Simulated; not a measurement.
## SnCl2F2: geometry relaxation

- system: SnCl2F2, SMILES [F][Sn]([F])([Cl])[Cl]
- method: PBE/def2-SVP, RKS, core potentials def2-SVP

The geometry comes from this level: PBE0-D4/def2-TZVP. Figures and captions count atoms from 1; the log counts them from 0 in places.

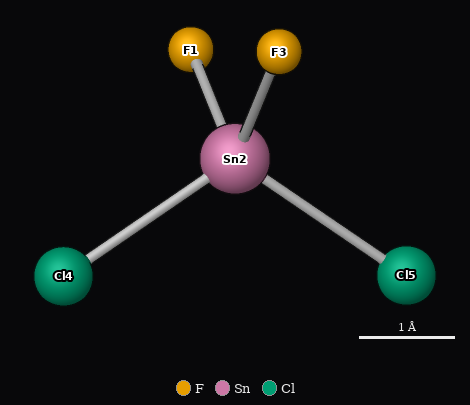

**Figure 1.** The starting structure (ball-and-stick view, seen at a tilt; atoms are numbered from 1 in the order of the input). Sticks mark near contacts. Bond lengths as drawn: Cl–Sn 2.27 Å and F–Sn 1.89 Å.

### The input
```yaml
crystal:
  periodic: [false, false, false]
  atoms:
    - {symbol: F, position_ang: [-0.136000, -0.318500, 1.871500]}
    - {symbol: Sn, position_ang: [0.031600, -0.036600, 0.013600]}
    - {symbol: F, position_ang: [1.509000, -1.080200, -0.523100]}
    - {symbol: Cl, position_ang: [-1.837700, -0.793000, -1.030000]}
    - {symbol: Cl, position_ang: [0.483000, 2.154700, -0.373400]}
basis:
  gaussian: {orbitals: def2-SVP}
output: {orbitals: {seedname: orbitals}}
relax: {f_tol: 0.002}
hamiltonian: {xc: {name: PBE}}
```

Run as:
```bash
dft run job.yaml --threads 1 --pin off --max-ram 3480MiB --events-out events.jsonl --progress --plain --runs-dir runs
```

### Log
```
The last accepted step is kept in runs//last_step.txt (removed where the run ends without a failure and the disk answers)
Functional definition: PBE
  name "PBE"
  parameter kappa = 0.804
  parameter beta = 0.06672455060314922
  exchange = pbe_x(kappa = kappa, mu = beta*pi^2/3)
  correlation = pbe_c(beta = beta)
977 factors; their error is unknown
mean field evaluation 1: about -36281.6856 eV, gradient 5.2e1 eV
mean field evaluation 2: about -36245.2624 eV, gradient 1.5e2 eV
mean field evaluation 4: about -36286.1075 eV, gradient 9.0e0 eV
mean field evaluation 8: about -36286.2732 eV, gradient 6.2e-2 eV
mean field -36286.27319389 eV, -1333.4959441562 hartree, gradient 3.9e-5 eV, S^2 0.000000; 0 other end points of the search recorded, 0 dependent functions left out
the calculation of the forces begins
reference -36286.27323157 eV, -1333.4959455409 hartree; 37, 37 occupied and 53, 53 virtual orbitals, 977 factors
relax step   1: F+E_penalty+E_count = -36286.27319389 eV  Δ(F+E_penalty+E_count) = +0.000e0 eV  max|allowed force component| = 1.395e0 eV/Å  Δτ_max = 0.0000 Å  (24 SCF iters, accepted)
these checks for a lower state are left out or cut short: starts, cluster_reference, orbital_swaps, neighbouring_geometries, increment
977 factors; their error is unknown
mean field evaluation 16: about -36286.3928 eV, gradient 6.4e0 eV
mean field -36286.39615874 eV, -1333.5004630311 hartree, gradient 6.8e-5 eV, S^2 0.000000; 0 other end points of the search recorded, 0 dependent functions left out
the calculation of the forces begins
reference -36286.39619632 eV, -1333.5004644118 hartree; 37, 37 occupied and 53, 53 virtual orbitals, 977 factors
relax step   2: F+E_penalty+E_count = -36286.39615874 eV  Δ(F+E_penalty+E_count) = -1.230e-1 eV  max|allowed force component| = 1.794e-1 eV/Å  Δτ_max = 0.0657 Å  (25 SCF iters, accepted)
these checks for a lower state are left out or cut short: starts, cluster_reference, orbital_swaps, neighbouring_geometries, increment
977 factors; their error is unknown
mean field -36286.39875436 eV, -1333.5005584184 hartree, gradient 4.5e-5 eV, S^2 0.000000; 0 other end points of the search recorded, 0 dependent functions left out
the calculation of the forces begins
reference -36286.39879195 eV, -1333.5005597995 hartree; 37, 37 occupied and 53, 53 virtual orbitals, 977 factors
relax step   3: F+E_penalty+E_count = -36286.39875436 eV  Δ(F+E_penalty+E_count) = -2.596e-3 eV  max|allowed force component| = 1.307e-2 eV/Å  Δτ_max = 0.0121 Å  (25 SCF iters, accepted)
these checks for a lower state are left out or cut short: starts, cluster_reference, orbital_swaps, neighbouring_geometries, increment
977 factors; their error is unknown
mean field -36286.39876443 eV, -1333.5005587883 hartree, gradient 3.9e-5 eV, S^2 0.000000; 0 other end points of the search recorded, 0 dependent functions left out
the calculation of the forces begins
reference -36286.39880201 eV, -1333.5005601693 hartree; 37, 37 occupied and 53, 53 virtual orbitals, 977 factors
relax step   4: F+E_penalty+E_count = -36286.39876443 eV  Δ(F+E_penalty+E_count) = -1.007e-5 eV  max|allowed force component| = 2.720e-3 eV/Å  Δτ_max = 0.0016 Å  (19 SCF iters, accepted)
these checks for a lower state are left out or cut short: starts, cluster_reference, orbital_swaps, neighbouring_geometries, increment
977 factors; their error is unknown
mean field evaluation 32: about -36286.3988 eV, gradient 2.7e-5 eV
mean field -36286.39876559 eV, -1333.5005588310 hartree, gradient 2.9e-5 eV, S^2 0.000000; 0 other end points of the search recorded, 0 dependent functions left out
the calculation of the forces begins
reference -36286.39880317 eV, -1333.5005602120 hartree; 37, 37 occupied and 53, 53 virtual orbitals, 977 factors
relax step   5: F+E_penalty+E_count = -36286.39876559 eV  Δ(F+E_penalty+E_count) = -1.161e-6 eV  max|allowed force component| = 1.724e-4 eV/Å  Δτ_max = 0.0004 Å  (18 SCF iters, accepted)
```

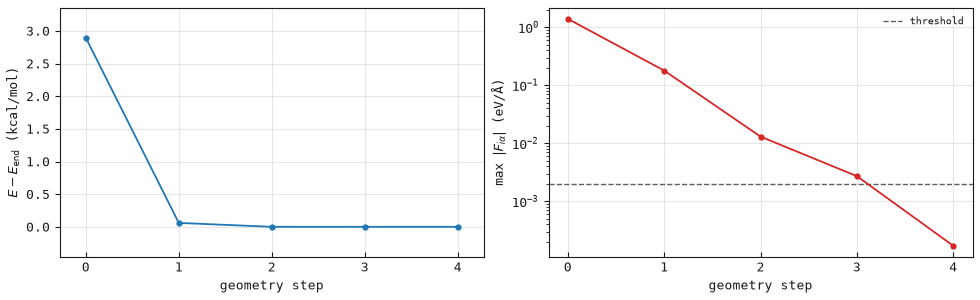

**Figure 2.** Progress of the relaxation, step by step (the first geometry is step 0 here and step 1 in the log).

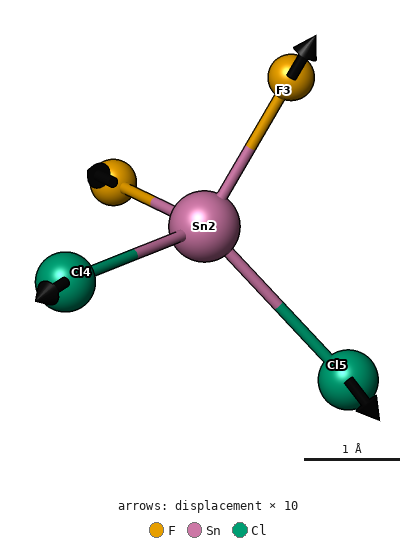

**Figure 3.** The starting structure with the displacements as black arrows, magnified 10 times (ball-and-stick view, seen at a tilt). The two geometries are laid on each other by the best rigid fit. After 4 geometry steps the energy has fallen by 2.90 kcal/mol. The largest force component goes from 1.4 to 0.00017 eV/Å. The largest moves after the best rigid fit, 0.056 Å, are those of Cl4 and Cl5. By element the largest moves are Cl 0.056 Å, F 0.054 Å, Sn 0.007 Å. Distances before and after: Sn2–Cl4 2.271 → 2.329 Å, F1–Sn2 1.887 → 1.937 Å. (Atoms are counted from 1 in the order of the input.)

```
977 factors; their error is unknown
mean field -36286.39876559 eV, -1333.5005588310 hartree, gradient 2.9e-5 eV, S^2 0.000000; 1 other end points of the search recorded, 0 dependent functions left out
the calculation of the forces begins
reference -36286.39880317 eV, -1333.5005602120 hartree; 37, 37 occupied and 53, 53 virtual orbitals, 977 factors
Total energy: -36286.39880317 eV, -1333.5005602120 hartree
Atom 0 at    -0.141059    -0.326449     1.925046 Å, force    -0.000113     0.000102    -0.000060 eV/Å
Atom 1 at     0.035619    -0.040668     0.017587 Å, force     0.000170    -0.000172     0.000171 eV/Å
Atom 2 at     1.551498    -1.110162    -0.538815 Å, force    -0.000069     0.000082    -0.000124 eV/Å
Atom 3 at    -1.884146    -0.804687    -1.058182 Å, force    -0.000037    -0.000061    -0.000006 eV/Å
Atom 4 at     0.487988     2.208365    -0.387037 Å, force     0.000049     0.000049     0.000018 eV/Å
Dipole moment:    -0.152095     0.153920    -0.153441 e Å
```

### Trajectory as extended XYZ (Å, eV, eV/Å), 5 frames, from step=1 to step=5
```
5
Properties=species:S:1:pos:R:3:forces:R:3 step=1 energy=-36286.27319
F    -0.1360   -0.3185    1.8715   -0.1272  -0.2107   1.3952
Sn    0.0316   -0.0366    0.0136   -0.3292   0.3332  -0.3363
F     1.5090   -1.0802   -0.5231    1.1060  -0.7809  -0.4034
Cl   -1.8377   -0.7930   -1.0300   -0.8428  -0.3291  -0.4742
Cl    0.4830    2.1547   -0.3734    0.1932   0.9874  -0.1813
5
Properties=species:S:1:pos:R:3:forces:R:3 step=2 energy=-36286.39616
F    -0.1359   -0.3293    1.9197   -0.0211  -0.0136   0.1355
Sn    0.0360   -0.0410    0.0180   -0.1770   0.1794  -0.1794
F     1.5481   -1.1091   -0.5317    0.1056  -0.0721  -0.0495
Cl   -1.8921   -0.8125   -1.0612    0.1293   0.0587   0.0702
Cl    0.4939    2.2183   -0.3861   -0.0368  -0.1524   0.0232
5
Properties=species:S:1:pos:R:3:forces:R:3 step=3 energy=-36286.39875
F    -0.1405   -0.3269    1.9250   -0.0011  -0.0016   0.0110
Sn    0.0361   -0.0411    0.0181   -0.0129   0.0130  -0.0131
F     1.5516   -1.1104   -0.5381    0.0087  -0.0061  -0.0033
Cl   -1.8843   -0.8036   -1.0586    0.0050   0.0002   0.0033
Cl    0.4870    2.2084   -0.3877    0.0004  -0.0056   0.0020
5
Properties=species:S:1:pos:R:3:forces:R:3 step=4 energy=-36286.39876
F    -0.1409   -0.3265    1.9248   -0.0007   0.0007  -0.0009
Sn    0.0354   -0.0404    0.0173    0.0027  -0.0027   0.0027
F     1.5513   -1.1101   -0.5386   -0.0008   0.0008  -0.0006
Cl   -1.8842   -0.8051   -1.0581   -0.0007   0.0004  -0.0006
Cl    0.4883    2.2085   -0.3868   -0.0005   0.0007  -0.0006
5
Properties=species:S:1:pos:R:3:forces:R:3 step=5 energy=-36286.39877
F    -0.1411   -0.3264    1.9250   -0.0001   0.0001  -0.0001
Sn    0.0356   -0.0407    0.0176    0.0002  -0.0002   0.0002
F     1.5515   -1.1102   -0.5388   -0.0001   0.0001  -0.0001
Cl   -1.8841   -0.8047   -1.0582    0.0000  -0.0001   0.0000
Cl    0.4880    2.2084   -0.3870    0.0000   0.0000   0.0000
```

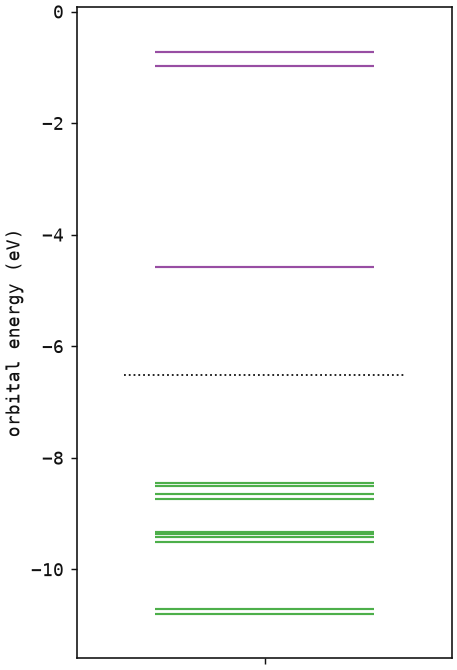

**Figure 4.** Orbital energies near the frontier; the dotted line parts filled from empty levels, and levels within 0.02 eV of each other stand side by side. Highest filled −8.45 eV, lowest empty −4.57 eV, 3.88 eV apart.

### Summary

| quantity | value |
| --- | --- |
| outcome | converged |
| total energy | −1333.500560 hartree |
| basis functions | 90 |
| largest force | 0.000 eV/Å |
| SCF solution under orbital rotations | stable |
| HOMO | −8.45 eV |
| LUMO | −4.57 eV |
| dipole moment | 1.27 D |
| hardware | 1 thread of Arm Neoverse V2, 24 GiB of memory available, shared host |
| wall time | 12 s |
| peak memory | 0.13 GiB |
